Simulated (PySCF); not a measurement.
# CoSOH: quintet, from a bent start

Aim: relax CoSOH as a quintet from a hand-made bent geometry, check by its vibrations whether the end is a minimum, and collect its spectrum and constants.

Method: B3LYP, basis Co def2-SVP, S def2-SVP, O def2-SVP, H def2-SVP, no relativity, density fitting; program: PySCF 2.14.0.

## Step 1: Where the work starts

4 atoms, charge 0, spin multiplicity 5.

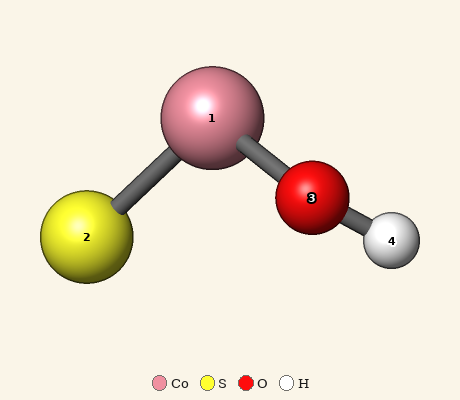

The starting geometry (cobalt pink, sulfur yellow, oxygen red, hydrogen white); atoms are numbered from 1 in the order of the file.

Coordinates in bohr (charge 0 multiplicity 5):
```
Co    0.4702    0.0130   -0.9360
S    -2.5792    0.0130    1.1992
O     3.1636    0.0130    0.9499
H     4.1189   -1.3767    1.6189
```

## Step 2: Bent start, quintet: relaxation

One driver script runs all steps and calls PySCF; scf.py shows how it sets up the SCF of each step. The optimiser is the driver's own. Before each start the driver seeks the lowest SCF state from one or more starting densities and follows internal instabilities, so scf.py alone need not reach the same state.

The program finds C1 symmetry in the start. Threshold on the gradient: 0.0003 Eh/bohr, with a further test on the energy change.

scf.py

```python
from pyscf import gto, scf, dft
mol = gto.M(atom='''
Co     0.248822     0.006868    -0.495336
S     -1.364878     0.006868     0.634564
O      1.674122     0.006868     0.502664
H      2.179622    -0.728532     0.856664''',
    basis={'Co': 'def2-SVP', 'S': 'def2-SVP', 'O': 'def2-SVP', 'H': 'def2-SVP'},
    charge=0, spin=4)
mf = dft.UKS(mol, xc='B3LYP')
mf.grids.atom_grid = (50, 194)
aux = {'Co': 'def2-universal-JKFIT', 'S': 'def2-universal-JKFIT', 'O': 'def2-universal-JKFIT', 'H': 'def2-universal-JKFIT'}
mf = mf.density_fit(auxbasis=aux)
mf.kernel()
```

The optimiser's trace:

```csv
step,energy (Eh),change (kJ/mol),largest gradient (Eh/bohr)
0,-1856.449350,0.00,0.03621
1,-1856.458694,-24.53,0.01638
2,-1856.464828,-40.64,0.01695
3,-1856.467011,-46.37,0.01647
4,-1856.468123,-49.29,0.01449
5,-1856.469826,-53.76,0.01283
6,-1856.471383,-57.85,0.01142
7,-1856.472944,-61.95,0.00597
8,-1856.473181,-62.57,0.01201
9,-1856.473664,-63.84,0.00672
10,-1856.473966,-64.63,0.00518
11,-1856.474144,-65.10,0.00191
12,-1856.474159,-65.14,0.00105
13,-1856.474165,-65.15,0.00113
14,-1856.474168,-65.16,0.00056
15,-1856.474172,-65.17,0.00030
16,-1856.474175,-65.18,0.00031
17,-1856.474176,-65.18,0.00011
```

The walk needed 43 s of wall time on 4 threads, shared host.

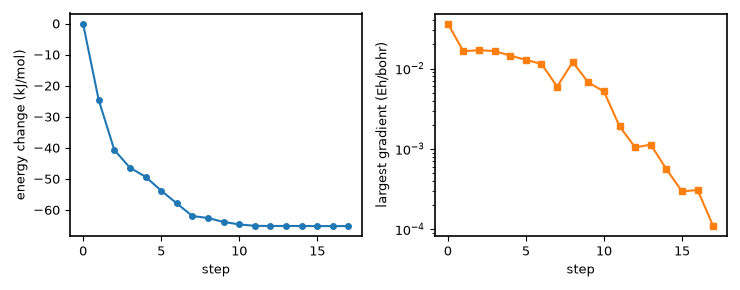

How energy and gradient fall.

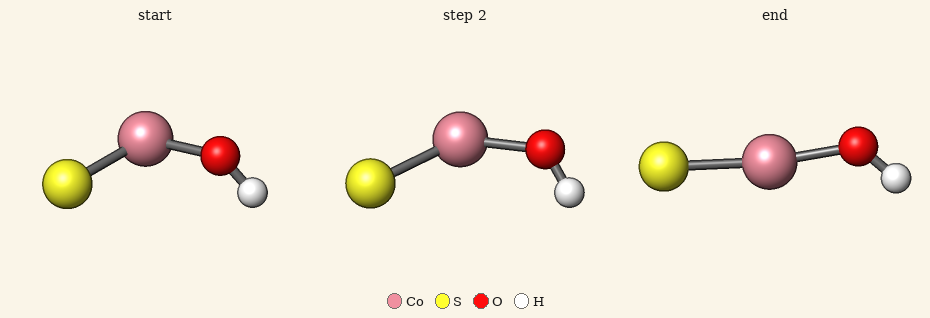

The geometry along the walk, at one scale.

End point (C1, 17 steps, 65.2 kJ/mol gained): Co–O 1.765 Å, Co–S 2.071 Å, O–H 0.965 Å; Co–O–H 129.8°, O–Co–S 171.5°.

## Step 3: Hessian and properties

The point is checked on the finer grid, and tightened if its gradient asks for it. The Hessian and the dipole derivatives come from central differences of analytic gradients, with steps of 0.01 bohr.

Changes to scf.py since step 2:

```diff
@@ -3,4 +3,4 @@
-Co     0.248822     0.006868    -0.495336
-S     -1.364878     0.006868     0.634564
-O      1.674122     0.006868     0.502664
-H      2.179622    -0.728532     0.856664''',
+Co     0.325553    -0.079485     0.006118
+S     -1.730046     0.170564    -0.049258
+O      2.088504    -0.019361     0.046401
+H      2.719793    -0.657051     0.399994''',
@@ -10 +10 @@
-mf.grids.atom_grid = (50, 194)
+mf.grids.atom_grid = (75, 302)
```

The driver hands on the density of the step before, so the log starts near convergence.

SCF at the final geometry:

```text
init E= -1856.47422602522
[... the frontier-level lines of each cycle are left out ...]
cycle= 1 E= -1856.47422602513  delta_E= 8.59e-11  |g|= 1.44e-05  |ddm|= 1.28e-05
cycle= 2 E= -1856.47422602317  delta_E= 1.96e-09  |g|= 7.18e-05  |ddm|= 5.88e-05
cycle= 3 E= -1856.47422602523  delta_E= -2.05e-09  |g|= 8.13e-07  |ddm|= 4.88e-05
cycle= 4 E= -1856.47422602522  delta_E= 2.27e-12  |g|= 7.14e-07  |ddm|= 1.98e-06
Extra cycle  E= -1856.47422602524  delta_E= -1.5e-11  |g|= 9.17e-07  |ddm|= 3.61e-06
converged SCF energy = -1856.47422602524  <S^2> = 6.0138614  2S+1 = 5.0055415
```

The whole step took 40 s.

Geometry: C1; Co–O 1.764 Å, Co–S 2.071 Å, O–H 0.964 Å; Co–O–H 129.8°, O–Co–S 171.1°.

Modes, for the most abundant isotopes:

| symmetry | ω (cm⁻¹) | IR (km/mol) |
| --- | --- | --- |
| a | 91 | 3.6 |
| a | 141 | 34.6 |
| a | 387 | 4.4 |
| a | 532 | 185 |
| a | 716 | 91.7 |
| a | 3862 | 120 |

All wavenumbers are real: a minimum.

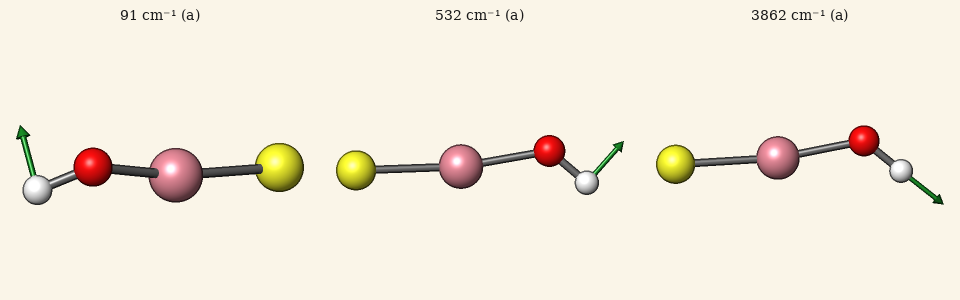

How the atoms move in 3 of the modes.

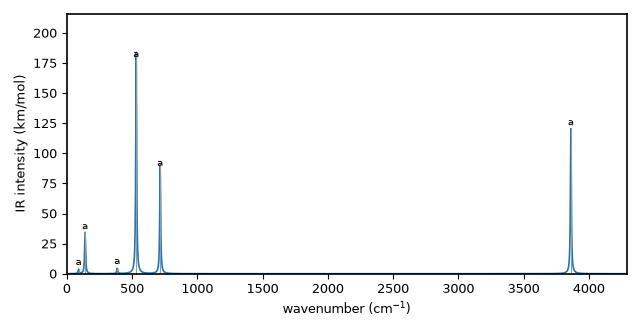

The harmonic infrared spectrum (widths in cm⁻¹). Lines are broadened to a width of 8 cm⁻¹ (Lorentzian).

Properties at this point:

```yaml
Dipole_moment: 2.50 D
Highest_occupied_level: -6.78 eV
Lowest_empty_level: -3.93 eV
Rotational_constants: 20.02, 0.09344, 0.09308 cm⁻¹
Zero-point_energy: 34.3 kJ/mol
Principal_polarisabilities: 23.1, 23.9, 82.6 bohr³
Atomisation_energy_without_zero-point_energy: 1083 kJ/mol
Principal_traceless_quadrupole_moments_about_the_centre_of_mass: -8.46, 1.52, 6.94 D Å
Entropy_at_298.15_K_and_1_bar_electronic_part_spin_only: 306.5 J/(mol K)
Heat_capacity_Cp_at_298.15_K: 64.0 J/(mol K)
Enthalpy_at_298.15_K_above_0_K: 15.28 kJ/mol
Rotational_symmetry_number: 1
Spin_squared_⟨S²⟩: 6.014
```

Charges (e) and bond orders:

| atom | Mulliken | Löwdin | polar tensor | spin (Mulliken) | Mayer order to Co1 |
| --- | --- | --- | --- | --- | --- |
| Co1 | 0.61 | 0.40 | 0.94 | 2.81 | – |
| S2 | -0.26 | -0.15 | -0.33 | 1.01 | 1.73 |
| O3 | -0.53 | -0.32 | -0.93 | 0.18 | 1.00 |
| H4 | 0.18 | 0.07 | 0.31 | 0.00 | 0.02 |

Outer orbital energies (eV). α occupied: -10.98, -10.09, -9.85, -8.27, -8.20, -7.85, -7.29, -6.80; empty: -0.50, 1.63, 1.92, 2.55. β occupied: -17.29, -13.01, -9.19, -8.52, -8.31, -7.75, -7.39, -6.78; empty: -3.93, -3.60, -3.15, -2.57.

Mulliken populations on Co1: s 6.56, p 12.55, d 7.28, f 0.00.

## Step 4: Summary of results

| quantity | value |
| --- | --- |
| minimum | quintet, C1 |
| geometry | Co–O 1.764 Å, Co–S 2.071 Å, O–H 0.964 Å; Co–O–H 129.8°, O–Co–S 171.1° |
| wavenumbers (cm⁻¹) | 91 (a), 141 (a), 387 (a), 532 (a), 716 (a), 3862 (a) |
| dipole moment | 2.50 D |
| highest occupied, lowest empty level (either spin) | -6.78, -3.93 eV |
| polar-tensor charge of Co1 | +0.94 e |
| zero-point energy | 34.3 kJ/mol |
| entropy at 298.15 K | 306.5 J/(mol K) |
| atomisation energy (no zero-point energy) | 1083 kJ/mol |
| ⟨S²⟩ | 6.014 |

**Reading.** The bent start ends in a minimum without symmetry. In the infrared the band at 532 cm⁻¹ (a) leads. Most of the spin sits on Co1 (Mulliken spin 2.81, against 4 for the whole molecule). Other starts or spin states, not run here, may lie lower. Open d and f shells are described by one determinant, and the ground state may have another occupation or spin.

The search up to here took 92 s.
